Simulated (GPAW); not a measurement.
Run report: BH$_{3}$, property calculation

BH$_{3}$, computed with BLYP/dzp, RKS, dispersion TS, scalar-relativistic datasets (GPAW 26.7.0).

The atoms were displaced at random from an optimised geometry. Figures and captions count atoms from 1; the log counts them from 0 in places.

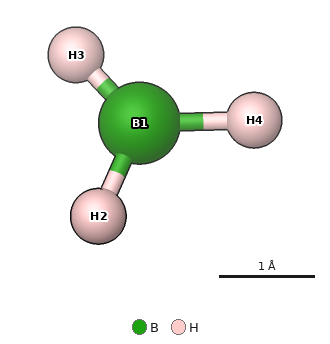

Figure 1. The input geometry (ball-and-stick view, seen at an oblique angle; atoms are numbered from 1 in the order of the input).

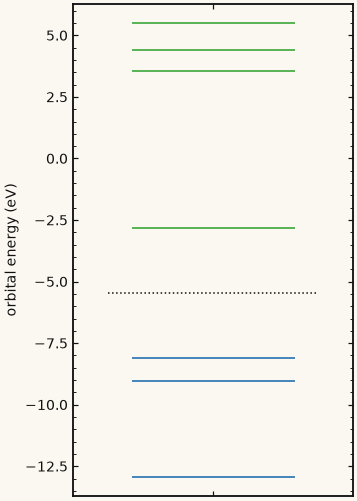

Figure 2. Orbital energies near the frontier; the dotted line parts filled from empty levels, and levels within 0.02 eV of each other stand side by side. Highest filled −8.09 eV, lowest empty −2.81 eV, 5.28 eV apart.

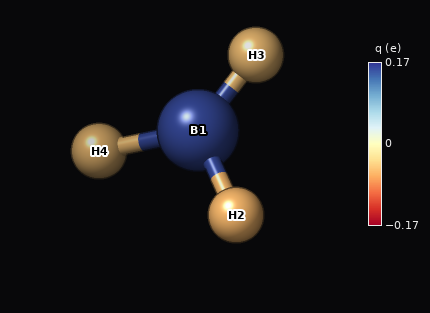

Figure 3. Hirshfeld charges, as the colour of each atom (ball-and-stick view, seen at a tilt; atoms are numbered from 1 in the order of the input). By element: B +0.16 and H −0.06 to −0.05 e.

The input that produced these results follows, with the program's output.

Input file (sp.py)
```python
import numpy as np
from ase.calculators.vdwcorrection import vdWTkatchenko09prl
from ase.io import read
from ase.units import Debye
from gpaw import GPAW, setup_paths
from gpaw.analyse.hirshfeld import HirshfeldPartitioning
from gpaw.analyse.vdwradii import vdWradii
from gpaw.atom.configurations import parameters
from gpaw.atom.generator import Generator
from gpaw.mpi import world
from gpaw.utilities.adjust_cell import adjust_cell

molecule = read("bh3.sdf")
adjust_cell(molecule, 4.0, h=0.2)

for symbol in ["B", "H"]:
    Generator(symbol, xcname="BLYP", scalarrel=True, nofiles=True, txt=None).run(**parameters[symbol])
setup_paths.insert(0, ".")

calc = GPAW(mode="lcao",
            basis="dzp",
            h=0.2,
            xc="BLYP",
            maxiter=150,
            legacy_gpaw=True,
            txt="-")
molecule.calc = vdWTkatchenko09prl(HirshfeldPartitioning(calc), vdWradii(molecule.get_chemical_symbols(), "PBE", world=world))

energy = molecule.get_potential_energy()
print(f"Energy = {energy:.5f} eV")
forces = molecule.get_forces()
print("Forces (eV/Ang)")
for symbol, f in zip(molecule.symbols, forces):
    print(f'{symbol:2} {f[0]:9.4f} {f[1]:9.4f} {f[2]:9.4f}')
dipole = calc.get_dipole_moment(molecule) / Debye
print(f"Dipole = {np.linalg.norm(dipole):.3f} D")
homo, lumo = calc.get_homo_lumo()
print(f"HOMO                    {homo:.3f} eV")
print(f"LUMO: {lumo:.3f} eV")
print(f"Gap: {lumo - homo:.3f} eV")
hirshfeld = HirshfeldPartitioning(calc)
charges = hirshfeld.get_charges()
volumes = hirshfeld.get_effective_volume_ratios()
for symbol, q, v in zip(molecule.symbols, charges, volumes):
    print(f'{symbol:2} charge {q:7.3f}  volume ratio {v:6.3f}')
```

File bh3.sdf
```

     RDKit          3D

  4  3  0  0  0  0  0  0  0  0999 V2000
   -0.0445    0.0489    0.0579 B   0  0  0  0  0  0  0  0  0  0  0  0
    1.0922    0.0454    0.0457 H   0  0  0  0  0  0  0  0  0  0  0  0
   -0.4700    0.9524   -0.0028 H   0  0  0  0  0  0  0  0  0  0  0  0
   -0.5338   -1.0529    0.0266 H   0  0  0  0  0  0  0  0  0  0  0  0
  2  1  1  0
  3  1  1  0
  4  1  1  0
M  END
$$$$
```

Launch command:
```bash
python sp.py > sp.log
```

The program's output
```
___ ___ ___ _ _ _
 |   |   |_  | | | |
 | | | | | . | | | |
 |__ |  _|___|_____|  26.7.0
 |___|_|

units:  Angstrom and eV
cores:  1
OpenMP: False

Versions:
  Python: 3.12.14
  ASE:    3.29.0
  Numpy:  2.5.5
  Scipy:  1.18.1
  Libxc:  7.0.0

        _gpaw.cpython-312-aarch64-linux-gnu.so

Input parameters:
  basis: dzp
  h: 0.2
  maxiter: 150
  mode: lcao
  xc: BLYP

System changes: positions, numbers, cell, pbc, initial_charges, initial_magmoms

Initialize ...

species:
  B:
    name:    Boron
    Z:       5.0
    valence: 3
    core:    2
    charge:  0.0  # [|e|]
    file:    B.BLYP
    compensation charges:
      type: gauss
      rc: 0.20  # [Å]
      lmax: 2
    cutoffs:
      filter: 1.14  # [Å]
      core: 1.38  # [Å]
    projectors
    | kind |    occ | energy [eV] | rcut [Å] |
    |------|--------|-------------|----------|
    |   2s |  2.000 |      -9.302 |    0.635 |
    |   2p |  1.000 |      -3.537 |    0.635 |
    |    s |        |      17.909 |    0.635 |
    |    p |        |      23.675 |    0.635 |
    |    d |        |       0.000 |    0.635 |

    LCAO basis set for B:
      Name: dzp
      File: gpaw/site/gpaw_data/setups/B.dzp.basis.gz
      Number of radial functions: 5
      Number of spherical harmonics: 13
        l=0, rc=6.6719 Bohr: 2s-sz confined orbital
        l=1, rc=8.2188 Bohr: 2p-sz confined orbital
        l=0, rc=3.7500 Bohr: 2s-dz split-valence wave
        l=1, rc=4.6094 Bohr: 2p-dz split-valence wave
        l=2, rc=8.2188 Bohr: d-type Gaussian polarization
      Number of RI-basis functions 0

  H:
    name:    Hydrogen
    Z:       1.0
    valence: 1
    core:    0
    charge:  0.0  # [|e|]
    file:    H.BLYP
    compensation charges:
      type: gauss
      rc: 0.15  # [Å]
      lmax: 2
    cutoffs:
      filter: 0.85  # [Å]
      core: 0.53  # [Å]
    projectors
    | kind |    occ | energy [eV] | rcut [Å] |
    |------|--------|-------------|----------|
    |   1s |  1.000 |      -6.535 |    0.476 |
    |    s |        |      20.676 |    0.476 |
    |    p |        |       0.000 |    0.476 |

    LCAO basis set for H:
      Name: dzp
      File: gpaw/site/gpaw_data/setups/H.dzp.basis.gz
      Number of radial functions: 3
      Number of spherical harmonics: 5
        l=0, rc=6.4219 Bohr: 1s-sz confined orbital
        l=0, rc=3.6094 Bohr: 1s-dz split-valence wave
        l=1, rc=6.4219 Bohr: p-type Gaussian polarization
      Number of RI-basis functions 0

Reference energy: -708.397217  # eV

Spin-paired calculation

Convergence criteria:
 Maximum [total energy] change in last 3 cyles: 0.0005 eV / valence electron
 Maximum integral of absolute [dens]ity change: 0.0001 electrons / valence electron
 Maximum integral of absolute [eigenst]ate change: 4e-08 eV^2 / valence electron
 Maximum number of scf [iter]ations: 150
 (Square brackets indicate name in SCF output, whereas a 'c' in
 the SCF output indicates the quantity has converged.)

Symmetries present (total): 1

  ( 1  0  0)
  ( 0  1  0)
  ( 0  0  1)

1 k-point (Gamma)
1 k-point in the irreducible part of the Brillouin zone
       k-points in crystal coordinates                weights
   0:     0.00000000    0.00000000    0.00000000          1/1

Wave functions: LCAO
  Diagonalizer: Serial LAPACK
  Atomic Correction: dense with blas
  Data-type: float

Occupation numbers: # Zero width

Eigensolver
   LCAO using direct dense diagonalizer

Densities:
  Coarse grid: 52*52*44 grid
  Fine grid: 104*104*88 grid
  Total Charge: 0.000000

Density mixing:
  Method: separate
  Backend: msr1
  Linear mixing parameter: 0.05
  old densities: 10
  Width of damping distribution: 1.1
  Damping of long wavelength oscillations: 1  # (no daming)

Hamiltonian:
  XC and Coulomb potentials evaluated on a 104*104*88 grid
  Using the BLYP Exchange-Correlation functional
  Interpolation: tri-quintic (5. degree polynomial)
  Poisson solver: FastPoissonSolver using
    Stencil: 6*3+1=19 point O(h^6) finite-difference Laplacian
    FFT axes: []
    FST axes: [np.int64(2), np.int64(0), np.int64(1)]

XC parameters: BLYP with 2 nearest neighbor stencil

Memory estimate:
  Process memory now: 208.45 MiB
  Calculator: 61.28 MiB
    Density: 41.24 MiB
      Arrays: 22.83 MiB
      Localized functions: 1.35 MiB
      Mixer: 17.07 MiB
    Hamiltonian: 15.04 MiB
      Arrays: 14.94 MiB
      XC: 0.00 MiB
      Poisson: 0.00 MiB
      vbar: 0.11 MiB
    Wavefunctions: 4.99 MiB
      C [qnM]: 0.00 MiB
      S, T [2 x qmm]: 0.01 MiB
      P [aqMi]: 0.00 MiB
      BasisFunctions: 4.97 MiB
      Eigensolver: 0.00 MiB

Total number of cores used: 1

Number of atoms: 4
Number of atomic orbitals: 28
Number of bands in calculation: 7
Number of valence electrons: 6
Bands to converge: occupied

... initialized

Initializing position-dependent things.

Density initialized from atomic densities
       .-------------------------.
      /|                         |
     / |                         |
    /  |                         |
   /   |                         |
  /    |                         |
 *     |                         |
 |     |                         |
 |     |        B  H             |
 |     |      H                  |
 |     |                         |
 |     .-------------------------.
 |    /                         /
 |   /                         /
 |  /                         /
 | /                         /
 |/                         /
 *-------------------------*

Atomic positions and initial magnetic moments

Positions:
   0 B      4.876300    5.299150    4.430350    ( 0.0000,  0.0000,  0.0000)
   1 H      6.013000    5.295650    4.418150    ( 0.0000,  0.0000,  0.0000)
   2 H      4.450800    6.202650    4.369650    ( 0.0000,  0.0000,  0.0000)
   3 H      4.387000    4.197350    4.399050    ( 0.0000,  0.0000,  0.0000)

Unit cell:
           periodic     x           y           z      points  spacing
  1. axis:    no    10.400000    0.000000    0.000000    52     0.2000
  2. axis:    no     0.000000   10.400000    0.000000    52     0.2000
  3. axis:    no     0.000000    0.000000    8.800000    44     0.2000

  Lengths:  10.400000  10.400000   8.800000
  Angles:   90.000000  90.000000  90.000000

Effective grid spacing dv^(1/3) = 0.2000

iter:   1 00:00:01   -15.274712        c
iter:   2 00:00:01   -15.090778        c -0.46
iter:   3 00:00:01   -13.814776        c -0.49
iter:   4 00:00:02   -13.808409        c -1.49
iter:   5 00:00:02   -13.807916        c -1.87
iter:   6 00:00:02   -13.807972c       c -2.33
iter:   7 00:00:02   -13.807969c       c -3.38
iter:   8 00:00:03   -13.807969c       c -3.91
iter:   9 00:00:03   -13.807969c       c -4.62c

Converged after 9 iterations.

Dipole moment: (-0.014499, 0.034455, 0.016798) |e|*Ang

Energy contributions relative to reference atoms: (reference = -708.397217)

Kinetic:        +19.461507
Potential:      -18.369878
External:        +0.000000
XC:             -14.894292
Entropy (-ST):   +0.000000
Local:           -0.005306
SIC:             +0.000000
--------------------------
Free energy:    -13.807969
Extrapolated:   -13.807969

 Band  Eigenvalues  Occupancy
    0    -12.92461    2.00000
    1     -9.02005    2.00000
    2     -8.09329    2.00000
    3     -2.80744    0.00000
    4      3.53730    0.00000
    5      4.38682    0.00000
    6      5.48781    0.00000

Fermi level: -5.45036

Gap: 5.286 eV
Transition (v -> c):
  (s=0, k=0, n=2, [0.00, 0.00, 0.00]) -> (s=0, k=0, n=3, [0.00, 0.00, 0.00])
No difference between direct/indirect transitions

Forces in eV/Ang:
  0 B     2.46204   -7.61241    0.08878
  1 H     2.46884   -0.06104    0.14227
  2 H    -4.36123    7.75211   -0.36815
  3 H    -0.55224   -0.07983    0.13041

vdWTkatchenko09prl
vdW correction: -0.0772873511918662
Energy:         -13.885255872925274

Forces in eV/Ang:
  0 B     2.46158   -7.61041    0.08896
  1 H     2.50622   -0.10332    0.14368
  2 H    -4.41557    7.74180   -0.36924
  3 H    -0.53482   -0.02924    0.12992
Energy = -13.88526 eV
Forces (eV/Ang)
B     2.4616   -7.6104    0.0890
H     2.5062   -0.1033    0.1437
H    -4.4156    7.7418   -0.3692
H    -0.5348   -0.0292    0.1299
Dipole = 0.197 D
HOMO                    -8.093 eV
LUMO: -2.807 eV
Gap: 5.286 eV
B  charge   0.158  volume ratio  0.711
H  charge  -0.058  volume ratio  0.700
H  charge  -0.050  volume ratio  0.662
H  charge  -0.050  volume ratio  0.712
```

Results in brief

- outcome: converged
- energy relative to the program's reference atoms: −13.8853 eV
- dispersion energy: −0.002840 hartree
- basis functions: 28
- largest force: 8.920 eV/Å
- HOMO: −8.09 eV
- LUMO: −2.81 eV
- dipole moment: 0.20 D
- hardware: 1 thread of Arm Neoverse V2, 24 GiB of memory available, shared host
- wall time: 5.2 s
- peak memory: 0.36 GiB
